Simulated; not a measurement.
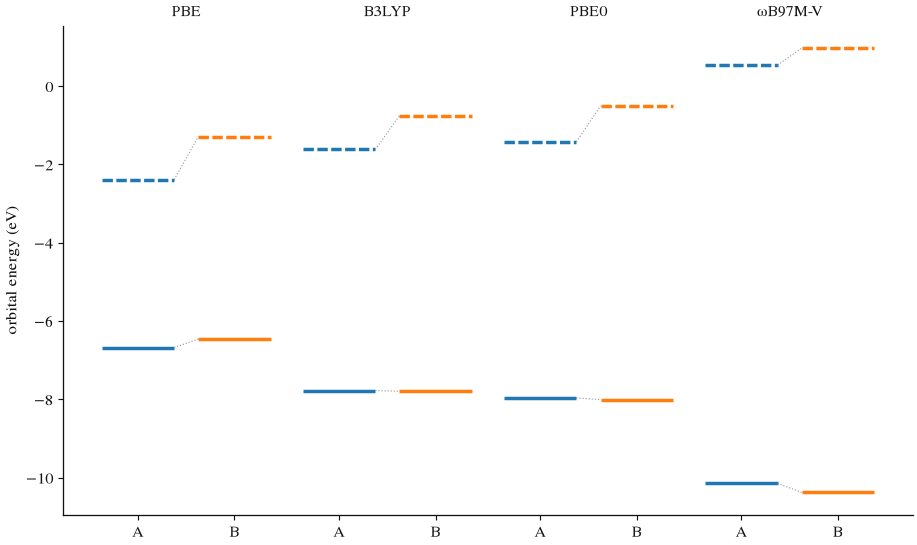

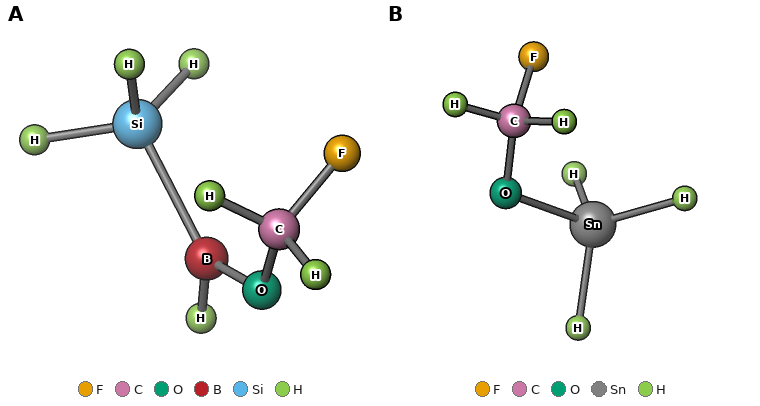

One change: A, CH₆BFOSi (SMILES FCOB[SiH3]), becomes B, CH₅FOSn (SMILES FC[O][SnH3]). BSiH₄ (bound through B) on O is replaced by SnH₃. HOMO (solid) and LUMO (dashed) computed in def2-TZVPP at PBE0-D4/def2-TZVP geometries, both minima by their frequencies, gas phase. Empty levels above zero depend strongly on the basis.

### What does the change do to HOMO and LUMO?

PBE: the HOMO rises by 0.22 eV, the LUMO rises by 1.10 eV, and the separation goes from 4.29 to 5.17 eV. B3LYP: the HOMO falls by 0.02 eV, the LUMO rises by 0.86 eV, and the separation goes from 6.16 to 7.04 eV. PBE0: the HOMO falls by 0.04 eV, the LUMO rises by 0.92 eV, and the separation goes from 6.54 to 7.51 eV. ωB97M-V: the HOMO falls by 0.23 eV, the LUMO rises by 0.43 eV, and the separation goes from 10.69 to 11.35 eV.

### Do the functionals agree on the effect?

Not on every direction; the HOMO shift lies between −0.23 and 0.22 eV and the LUMO shift between 0.43 and 1.10 eV, while the separations themselves differ by up to 6.4 eV between functionals.

Caveats: core potentials past krypton; spin-orbit coupling is left out, and with Sn it can shift these values; one conformer of each flexible molecule.
